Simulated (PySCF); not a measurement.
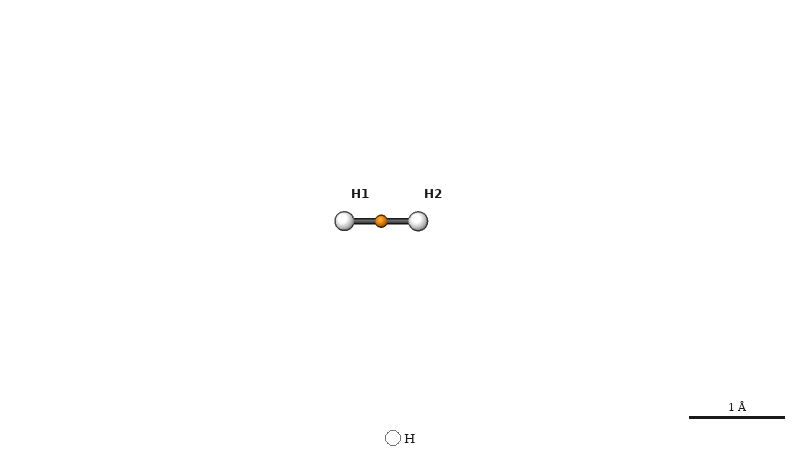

Figure 1: H₂, SMILES `[H][H]`. Molecular graph of the electron density (QTAIM): bond paths, bond critical points (orange), ring points (yellow, if any); weak paths are dashed.

PySCF calculation, M06-2X/def2-TZVP, gas phase; geometry: GFN2-xTB. No frequency check shows the geometry to be a minimum.

### How many critical points of each kind are there, and does the count close?

2 nuclei, 1 bond, 0 ring and 0 cage critical points: 2 − 1 + 0 − 0 = 1, as the Poincaré–Hopf relation requires.

### Tabulate density, Laplacian, ellipticity and energy density at the bond critical points (atomic units).

| bond | length (Å) | ρ (a.u.) | ∇²ρ (a.u.) | ε | H (a.u.) |
| --- | --- | --- | --- | --- | --- |
| H1–H2 | 0.777 | 0.246 | −0.96 | 0.00 | −0.240 |

### What kind of interaction is H1–H2?

Shared-shell (covalent): ρ = 0.246, ∇²ρ = −0.96, H = −0.240 a.u.

The PySCF run behind this (2 atoms in its input) took 0.86 s (wall time) on one thread of Arm Neoverse V2. The host was shared with other jobs, which can slow a run.
